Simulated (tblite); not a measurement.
## Geometry relaxation of C6H6F4

The run: geometry relaxation of C6H6F4. Method and program: GFN2-xTB geometry optimisation, gas phase (tblite 0.8.0).

It belongs to a series of runs on one base structure; here: H on C replaced by F.

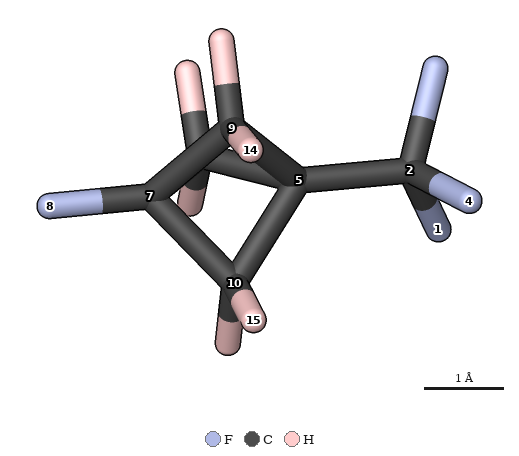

Fig. 1: The input geometry (stick view, seen at a tilt; atoms are numbered from 1 in the order of the input). Bond lengths as drawn: C–C 1.46 to 1.59 Å, C–F 1.31 to 1.36 Å and C–H 1.09 to 1.11 Å.

### Results in brief

| quantity | value |
| --- | --- |
| outcome | converged |
| total energy | −946.7424 eV |
| hardware | 1 CPU thread, shared host |
| peak memory | 0.18 GiB |

### Input
```
{"job": {"kind": "relax", "xc": "GFN2-xTB", "basis": "xTB"}, "charge": 0, "multiplicity": 1}
F      2.513600     0.982500     0.067400
C      1.746300     0.090600     0.726000
F      1.713000     0.450500     2.037000
F      2.359200    -1.108800     0.650400
C      0.396800     0.017700     0.173400
C     -0.693200     1.164100     0.030100
C     -1.390300    -0.065600    -0.590900
F     -2.602100    -0.124000    -1.095400
C     -0.824300    -0.882800     0.608400
C     -0.054100    -0.364000    -1.300100
H     -1.107600     1.559700     0.962600
H     -0.454300     1.992000    -0.638400
H     -1.264400    -0.677500     1.604000
H     -0.719500    -1.961700     0.469000
H      0.127200    -1.386000    -1.621400
H      0.246200     0.322200    -2.093300
```

The first line tells a small driver script what to run in tblite; the rest is the geometry in Å.

Launch command:
```bash
OMP_NUM_THREADS=1 python <driver script> task.json out
```

### Output
```
step      E/eV     max force
  0    -946.49778    4.336
  1    -946.70223    0.959
  2    -946.72532    0.525
  3    -946.73595    0.170
  4    -946.73801    0.112
  5    -946.73911    0.103
  6    -946.74024    0.097
  7    -946.74135    0.105
  8    -946.74195    0.065
  9    -946.74219    0.027
 10    -946.74229    0.024
 11    -946.74236    0.016
 12    -946.74240    0.013
 13    -946.74242    0.009
```

### Trajectory as extended XYZ (Å, eV, eV/Å), 14 frames, from step=0 to step=13
```
16
Properties=species:S:1:pos:R:3:forces:R:3 step=0 energy=-946.49778
F     2.5136    0.9825    0.0674   -0.0450  -0.2580   0.3610
C     1.7463    0.0906    0.7260    0.4110  -0.0240   0.4400
F     1.7130    0.4505    2.0370    0.3210  -0.1240  -0.5570
F     2.3592   -1.1088    0.6504    0.1220   0.3600   0.1540
C     0.3968    0.0177    0.1734   -3.9240  -0.0380  -1.8440
C    -0.6932    1.1641    0.0301    0.3580   0.2160   0.3660
C    -1.3903   -0.0656   -0.5909    2.7200  -0.0330   1.4190
F    -2.6021   -0.1240   -1.0954   -0.9010  -0.0570  -0.4000
C    -0.8243   -0.8828    0.6084   -0.0620   0.0320   0.5720
C    -0.0541   -0.3640   -1.3001    0.5160   0.1230  -0.0680
H    -1.1076    1.5597    0.9626    0.0760  -0.1720  -0.1060
H    -0.4543    1.9920   -0.6384    0.0680  -0.1350  -0.0220
H    -1.2644   -0.6775    1.6040    0.2760  -0.0200  -0.5070
H    -0.7195   -1.9617    0.4690    0.0660   0.1830  -0.0420
H     0.1272   -1.3860   -1.6214   -0.0010  -0.0980   0.1190
H     0.2462    0.3222   -2.0933   -0.0030   0.0440   0.1150
16
Properties=species:S:1:pos:R:3:forces:R:3 step=1 energy=-946.70223
F     2.5130    0.9788    0.0726   -0.0520  -0.1560   0.2340
C     1.7522    0.0903    0.7322   -0.9060  -0.0860  -0.3030
F     1.7176    0.4487    2.0290    0.1880  -0.0590  -0.2920
F     2.3609   -1.1037    0.6526    0.0610   0.2090   0.1010
C     0.3408    0.0172    0.1471    0.1720   0.0790   0.0290
C    -0.6881    1.1671    0.0353    0.0480   0.4600   0.1450
C    -1.3514   -0.0661   -0.5706   -0.5590  -0.0890  -0.0580
F    -2.6150   -0.1248   -1.1011    0.6050   0.0100   0.2450
C    -0.8252   -0.8824    0.6166   -0.1140  -0.3010   0.2440
C    -0.0467   -0.3623   -1.3011    0.2690  -0.1420  -0.3560
H    -1.1066    1.5573    0.9611    0.0290  -0.1040   0.0380
H    -0.4533    1.9901   -0.6387    0.0670  -0.1060  -0.0280
H    -1.2605   -0.6778    1.5967    0.1060   0.0650  -0.1300
H    -0.7186   -1.9590    0.4684    0.0550   0.1560  -0.0260
H     0.1272   -1.3874   -1.6197    0.0080  -0.0490   0.1230
H     0.2462    0.3228   -2.0917    0.0220   0.1130   0.0340
16
Properties=species:S:1:pos:R:3:forces:R:3 step=2 energy=-946.72532
F     2.5123    0.9764    0.0760   -0.1150  -0.1360   0.1680
C     1.7405    0.0891    0.7287   -0.4820  -0.0600  -0.1990
F     1.7204    0.4478    2.0246    0.0870  -0.0430  -0.2220
F     2.3618   -1.1005    0.6541   -0.0210   0.1710   0.0590
C     0.3392    0.0182    0.1456    0.0130   0.0190  -0.0050
C    -0.6871    1.1735    0.0376    0.0030   0.0050   0.0080
C    -1.3562   -0.0673   -0.5700   -0.0360  -0.0100   0.0440
F    -2.6078   -0.1247   -1.0983    0.2990  -0.0070   0.1280
C    -0.8268   -0.8863    0.6204   -0.0170   0.0110  -0.0710
C    -0.0426   -0.3640   -1.3059   -0.0120  -0.0060  -0.0050
H    -1.1061    1.5557    0.9615    0.0010  -0.0310   0.1280
H    -0.4524    1.9885   -0.6391    0.0830   0.0000  -0.0750
H    -1.2588   -0.6769    1.5945    0.0410   0.0690   0.0260
H    -0.7178   -1.9568    0.4680    0.0620   0.0050  -0.0240
H     0.1273   -1.3881   -1.6180    0.0420  -0.1210   0.0710
H     0.2464    0.3243   -2.0911    0.0500   0.1300  -0.0320
16
Properties=species:S:1:pos:R:3:forces:R:3 step=3 energy=-946.73595
F     2.5094    0.9725    0.0811   -0.1430  -0.0570   0.0400
C     1.7266    0.0874    0.7234   -0.0230  -0.0250  -0.0390
F     1.7234    0.4465    2.0180   -0.0420  -0.0150  -0.1000
F     2.3617   -1.0955    0.6559   -0.0890   0.0600  -0.0010
C     0.3366    0.0189    0.1440   -0.0520  -0.0250  -0.0190
C    -0.6865    1.1755    0.0387   -0.0330  -0.0700  -0.0170
C    -1.3566   -0.0679   -0.5680    0.1640   0.0380   0.0250
F    -2.5996   -0.1249   -1.0948    0.0300  -0.0190   0.0250
C    -0.8276   -0.8872    0.6202    0.0130   0.0730  -0.0750
C    -0.0414   -0.3646   -1.3074   -0.0720   0.0280   0.0260
H    -1.1059    1.5545    0.9645    0.0180  -0.0150   0.0950
H    -0.4502    1.9880   -0.6409    0.0660   0.0040  -0.0460
H    -1.2572   -0.6751    1.5941    0.0300   0.0550   0.0450
H    -0.7161   -1.9559    0.4673    0.0560  -0.0350  -0.0210
H     0.1283   -1.3911   -1.6158    0.0420  -0.0620   0.0610
H     0.2477    0.3278   -2.0916    0.0340   0.0650   0.0000
16
Properties=species:S:1:pos:R:3:forces:R:3 step=4 energy=-946.73801
F     2.5064    0.9707    0.0829   -0.1060   0.0080  -0.0340
C     1.7227    0.0866    0.7215    0.0360  -0.0140   0.0020
F     1.7234    0.4460    2.0147   -0.0790   0.0030  -0.0180
F     2.3603   -1.0934    0.6564   -0.0760  -0.0240  -0.0220
C     0.3352    0.0187    0.1432   -0.0210  -0.0180  -0.0120
C    -0.6869    1.1756    0.0389   -0.0150  -0.0260  -0.0070
C    -1.3546   -0.0675   -0.5672    0.0780   0.0310  -0.0150
F    -2.5969   -0.1252   -1.0935   -0.0160  -0.0180   0.0050
C    -0.8278   -0.8866    0.6195    0.0180   0.0270  -0.0260
C    -0.0419   -0.3644   -1.3079   -0.0320   0.0150   0.0050
H    -1.1055    1.5538    0.9666    0.0290  -0.0190   0.0570
H    -0.4486    1.9878   -0.6420    0.0500  -0.0120  -0.0160
H    -1.2562   -0.6738    1.5945    0.0330   0.0440   0.0240
H    -0.7148   -1.9561    0.4668    0.0450  -0.0120  -0.0150
H     0.1292   -1.3927   -1.6142    0.0320  -0.0180   0.0570
H     0.2485    0.3296   -2.0916    0.0230   0.0320   0.0160
16
Properties=species:S:1:pos:R:3:forces:R:3 step=5 energy=-946.73911
F     2.5031    0.9701    0.0831   -0.0640   0.0430  -0.0690
C     1.7211    0.0859    0.7206    0.0150  -0.0060   0.0120
F     1.7219    0.4458    2.0128   -0.0840   0.0100   0.0260
F     2.3582   -1.0929    0.6561   -0.0520  -0.0670  -0.0290
C     0.3344    0.0183    0.1427    0.0030  -0.0040  -0.0070
C    -0.6872    1.1755    0.0389    0.0100   0.0110   0.0080
C    -1.3528   -0.0668   -0.5673   -0.0120   0.0090  -0.0240
F    -2.5957   -0.1257   -1.0927   -0.0250  -0.0140  -0.0030
C    -0.8275   -0.8862    0.6189    0.0140  -0.0050   0.0090
C    -0.0424   -0.3642   -1.3083    0.0140   0.0040  -0.0100
H    -1.1047    1.5531    0.9686    0.0360  -0.0220   0.0210
H    -0.4469    1.9873   -0.6428    0.0360  -0.0200   0.0060
H    -1.2551   -0.6723    1.5951    0.0370   0.0320  -0.0010
H    -0.7133   -1.9562    0.4663    0.0340   0.0090  -0.0080
H     0.1302   -1.3937   -1.6123    0.0230   0.0100   0.0470
H     0.2493    0.3310   -2.0912    0.0170   0.0100   0.0220
16
Properties=species:S:1:pos:R:3:forces:R:3 step=6 energy=-946.74024
F     2.4983    0.9703    0.0818   -0.0240   0.0530  -0.0780
C     1.7195    0.0851    0.7198   -0.0190   0.0010   0.0130
F     1.7187    0.4458    2.0115   -0.0710   0.0090   0.0460
F     2.3551   -1.0938    0.6554   -0.0260  -0.0740  -0.0260
C     0.3337    0.0179    0.1421    0.0170   0.0120  -0.0030
C    -0.6874    1.1756    0.0392    0.0330   0.0300   0.0170
C    -1.3514   -0.0659   -0.5678   -0.0810  -0.0170  -0.0150
F    -2.5949   -0.1265   -1.0919   -0.0290  -0.0080  -0.0100
C    -0.8270   -0.8858    0.6184    0.0070  -0.0260   0.0270
C    -0.0427   -0.3639   -1.3089    0.0480  -0.0030  -0.0110
H    -1.1031    1.5519    0.9710    0.0400  -0.0210  -0.0140
H    -0.4444    1.9865   -0.6434    0.0210  -0.0200   0.0260
H    -1.2531   -0.6702    1.5956    0.0380   0.0160  -0.0220
H    -0.7111   -1.9561    0.4656    0.0210   0.0270   0.0010
H     0.1317   -1.3945   -1.6094    0.0140   0.0300   0.0300
H     0.2505    0.3327   -2.0904    0.0120  -0.0100   0.0190
16
Properties=species:S:1:pos:R:3:forces:R:3 step=7 energy=-946.74135
F     2.4926    0.9714    0.0790    0.0070   0.0320  -0.0550
C     1.7177    0.0842    0.7192   -0.0410   0.0090   0.0050
F     1.7138    0.4459    2.0108   -0.0410   0.0000   0.0360
F     2.3510   -1.0961    0.6540   -0.0070  -0.0400  -0.0160
C     0.3332    0.0176    0.1414    0.0170   0.0190   0.0030
C    -0.6869    1.1758    0.0396    0.0390   0.0240   0.0150
C    -1.3508   -0.0653   -0.5685   -0.1000  -0.0320   0.0030
F    -2.5948   -0.1275   -1.0912   -0.0300  -0.0010  -0.0150
C    -0.8263   -0.8855    0.6181    0.0000  -0.0280   0.0260
C    -0.0424   -0.3634   -1.3093    0.0530  -0.0030   0.0020
H    -1.1006    1.5502    0.9736    0.0380  -0.0120  -0.0370
H    -0.4413    1.9853   -0.6437    0.0070  -0.0100   0.0390
H    -1.2502   -0.6675    1.5958    0.0330  -0.0020  -0.0310
H    -0.7082   -1.9557    0.4649    0.0070   0.0310   0.0100
H     0.1336   -1.3949   -1.6057    0.0090   0.0370   0.0050
H     0.2521    0.3344   -2.0892    0.0100  -0.0250   0.0090
16
Properties=species:S:1:pos:R:3:forces:R:3 step=8 energy=-946.74195
F     2.4889    0.9725    0.0764    0.0120   0.0000  -0.0190
C     1.7163    0.0839    0.7189   -0.0360   0.0120  -0.0040
F     1.7100    0.4459    2.0109   -0.0150  -0.0080   0.0100
F     2.3482   -1.0980    0.6529   -0.0020   0.0050  -0.0050
C     0.3330    0.0177    0.1410    0.0040   0.0120   0.0050
C    -0.6861    1.1758    0.0400    0.0220   0.0030   0.0030
C    -1.3516   -0.0654   -0.5688   -0.0590  -0.0250   0.0120
F    -2.5955   -0.1282   -1.0912   -0.0230   0.0010  -0.0130
C    -0.8258   -0.8854    0.6180   -0.0020  -0.0130   0.0100
C    -0.0416   -0.3631   -1.3092    0.0250   0.0000   0.0120
H    -1.0984    1.5490    0.9746    0.0290  -0.0010  -0.0320
H    -0.4391    1.9846   -0.6432    0.0030   0.0040   0.0350
H    -1.2480   -0.6659    1.5956    0.0210  -0.0100  -0.0190
H    -0.7063   -1.9551    0.4646    0.0010   0.0180   0.0140
H     0.1351   -1.3946   -1.6033    0.0100   0.0270  -0.0110
H     0.2533    0.3351   -2.0884    0.0110  -0.0260   0.0010
16
Properties=species:S:1:pos:R:3:forces:R:3 step=9 energy=-946.74219
F     2.4879    0.9729    0.0751    0.0060  -0.0160   0.0020
C     1.7155    0.0840    0.7189   -0.0190   0.0090  -0.0070
F     1.7083    0.4458    2.0111   -0.0030  -0.0090  -0.0060
F     2.3471   -1.0985    0.6523   -0.0050   0.0250   0.0000
C     0.3329    0.0179    0.1409   -0.0070   0.0020   0.0030
C    -0.6854    1.1757    0.0401    0.0010  -0.0100  -0.0060
C    -1.3526   -0.0658   -0.5686   -0.0140  -0.0090   0.0070
F    -2.5964   -0.1284   -1.0916   -0.0130   0.0010  -0.0070
C    -0.8256   -0.8855    0.6180   -0.0020   0.0000  -0.0020
C    -0.0410   -0.3629   -1.3089   -0.0030   0.0010   0.0110
H    -1.0971    1.5487    0.9744    0.0200   0.0070  -0.0140
H    -0.4383    1.9844   -0.6424    0.0040   0.0110   0.0240
H    -1.2468   -0.6656    1.5953    0.0110  -0.0090  -0.0010
H    -0.7057   -1.9546    0.4648    0.0010   0.0020   0.0120
H     0.1358   -1.3940   -1.6028    0.0120   0.0130  -0.0140
H     0.2539    0.3348   -2.0881    0.0100  -0.0190  -0.0030
16
Properties=species:S:1:pos:R:3:forces:R:3 step=10 energy=-946.74229
F     2.4878    0.9727    0.0746    0.0010  -0.0150   0.0080
C     1.7150    0.0842    0.7188   -0.0050   0.0050  -0.0050
F     1.7077    0.4456    2.0112   -0.0010  -0.0060  -0.0090
F     2.3467   -1.0983    0.6522   -0.0050   0.0230   0.0010
C     0.3327    0.0181    0.1410   -0.0110  -0.0040  -0.0010
C    -0.6852    1.1755    0.0400   -0.0100  -0.0100  -0.0080
C    -1.3533   -0.0662   -0.5684    0.0080   0.0010  -0.0010
F    -2.5970   -0.1284   -1.0918   -0.0050   0.0000  -0.0020
C    -0.8256   -0.8855    0.6180   -0.0020   0.0040  -0.0050
C    -0.0408   -0.3628   -1.3085   -0.0150   0.0000   0.0040
H    -1.0963    1.5487    0.9739    0.0120   0.0090   0.0010
H    -0.4381    1.9846   -0.6416    0.0060   0.0130   0.0130
H    -1.2462   -0.6657    1.5952    0.0050  -0.0060   0.0100
H    -0.7055   -1.9544    0.4651    0.0020  -0.0070   0.0090
H     0.1363   -1.3935   -1.6029    0.0130   0.0030  -0.0120
H     0.2543    0.3342   -2.0881    0.0090  -0.0120  -0.0030
16
Properties=species:S:1:pos:R:3:forces:R:3 step=11 energy=-946.74236
F     2.4878    0.9724    0.0745    0.0000  -0.0070   0.0070
C     1.7144    0.0845    0.7186    0.0030   0.0020  -0.0020
F     1.7073    0.4453    2.0110   -0.0030   0.0000  -0.0050
F     2.3464   -1.0977    0.6521   -0.0030   0.0110   0.0000
C     0.3324    0.0181    0.1410   -0.0090  -0.0050  -0.0040
C    -0.6852    1.1752    0.0399   -0.0130  -0.0030  -0.0060
C    -1.3538   -0.0664   -0.5684    0.0130   0.0060  -0.0070
F    -2.5975   -0.1284   -1.0920    0.0000   0.0000   0.0010
C    -0.8256   -0.8856    0.6180   -0.0030   0.0030  -0.0030
C    -0.0410   -0.3628   -1.3083   -0.0150  -0.0030  -0.0050
H    -1.0956    1.5489    0.9736    0.0060   0.0090   0.0100
H    -0.4378    1.9850   -0.6408    0.0060   0.0110   0.0050
H    -1.2458   -0.6659    1.5952    0.0010  -0.0040   0.0140
H    -0.7054   -1.9543    0.4655    0.0020  -0.0100   0.0060
H     0.1368   -1.3931   -1.6033    0.0100  -0.0040  -0.0090
H     0.2547    0.3336   -2.0881    0.0060  -0.0050  -0.0030
16
Properties=species:S:1:pos:R:3:forces:R:3 step=12 energy=-946.74240
F     2.4877    0.9721    0.0745    0.0000   0.0020   0.0030
C     1.7140    0.0847    0.7184    0.0040  -0.0010   0.0000
F     1.7069    0.4452    2.0108   -0.0040   0.0040   0.0000
F     2.3461   -1.0971    0.6520    0.0000  -0.0020  -0.0010
C     0.3321    0.0180    0.1409   -0.0040  -0.0030  -0.0060
C    -0.6854    1.1751    0.0397   -0.0090   0.0040  -0.0010
C    -1.3539   -0.0664   -0.5685    0.0070   0.0050  -0.0070
F    -2.5977   -0.1284   -1.0921    0.0020  -0.0010   0.0020
C    -0.8257   -0.8856    0.6180   -0.0040   0.0000   0.0000
C    -0.0412   -0.3629   -1.3083   -0.0080  -0.0050  -0.0090
H    -1.0949    1.5492    0.9737    0.0010   0.0060   0.0110
H    -0.4375    1.9854   -0.6402    0.0040   0.0080   0.0010
H    -1.2454   -0.6660    1.5955   -0.0010  -0.0030   0.0120
H    -0.7052   -1.9545    0.4659    0.0010  -0.0080   0.0040
H     0.1374   -1.3929   -1.6036    0.0070  -0.0070  -0.0060
H     0.2551    0.3332   -2.0881    0.0040  -0.0010  -0.0030
16
Properties=species:S:1:pos:R:3:forces:R:3 step=13 energy=-946.74242
F     2.4876    0.9719    0.0745    0.0010   0.0070   0.0000
C     1.7137    0.0848    0.7183    0.0030  -0.0020   0.0010
F     1.7066    0.4452    2.0107   -0.0050   0.0050   0.0020
F     2.3459   -1.0969    0.6519    0.0010  -0.0080  -0.0010
C     0.3318    0.0180    0.1407    0.0000   0.0000  -0.0050
C    -0.6856    1.1751    0.0396   -0.0020   0.0070   0.0020
C    -1.3540   -0.0664   -0.5687   -0.0010   0.0020  -0.0030
F    -2.5978   -0.1285   -1.0921    0.0010   0.0000   0.0010
C    -0.8259   -0.8856    0.6180   -0.0030  -0.0020   0.0020
C    -0.0415   -0.3630   -1.3085    0.0000  -0.0040  -0.0080
H    -1.0945    1.5494    0.9739   -0.0010   0.0030   0.0080
H    -0.4371    1.9857   -0.6398    0.0020   0.0050   0.0000
H    -1.2451   -0.6661    1.5959   -0.0010  -0.0020   0.0060
H    -0.7050   -1.9547    0.4662   -0.0010  -0.0030   0.0030
H     0.1378   -1.3929   -1.6038    0.0030  -0.0070  -0.0040
H     0.2555    0.3329   -2.0882    0.0010   0.0010  -0.0030
```

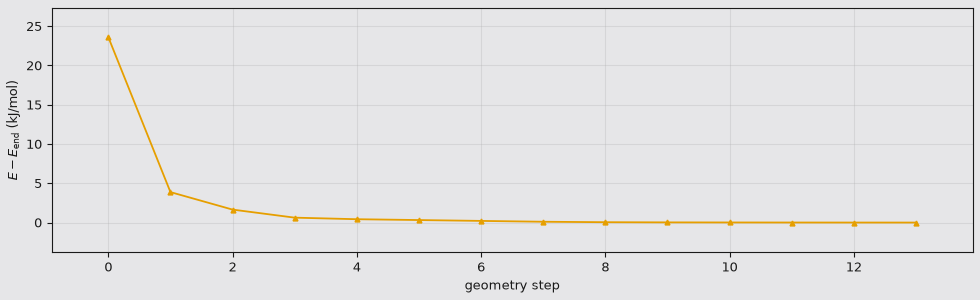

Fig. 2: Progress of the relaxation, step by step (steps are counted from 0).

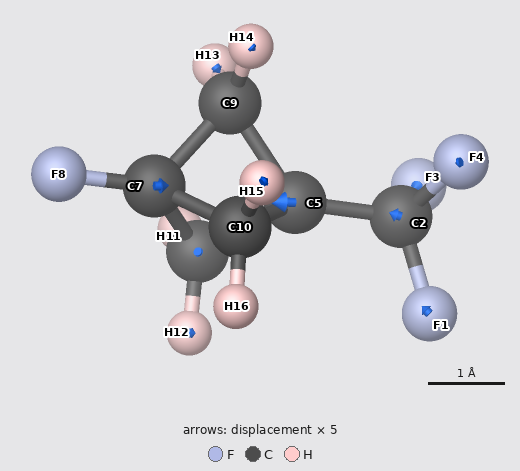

Fig. 3: The starting structure with the displacements as blue arrows, magnified 5 times (ball-and-stick view, seen at a tilt). The two geometries are laid on each other by the best rigid fit. The largest move after the best rigid fit is that of C5, 0.073 Å. By element the largest moves are C 0.073 Å, F 0.029 Å, H 0.024 Å. Distances before and after: C5–C10 1.588 → 1.544 Å, C2–C5 1.460 → 1.499 Å, C7–F8 1.314 → 1.351 Å, C5–C9 1.578 → 1.544 Å. Among the angles that change: C6–C5–C10 84.0° → 87.9°, C5–C9–C7 76.7° → 73.0°, C6–C5–C9 84.6° → 88.0°. The energy falls by 23.6 kJ/mol in 13 geometry steps. The largest force component goes from 3.9 to 0.008 eV/Å. (Atoms are counted from 1 in the order of the input.)

Time and hardware: the GFN2-xTB geometry optimisation behind this (16 atoms in its input) took 0.1 s (wall time) on one thread of Intel Xeon at 2.7 GHz. The machine was shared with other jobs.
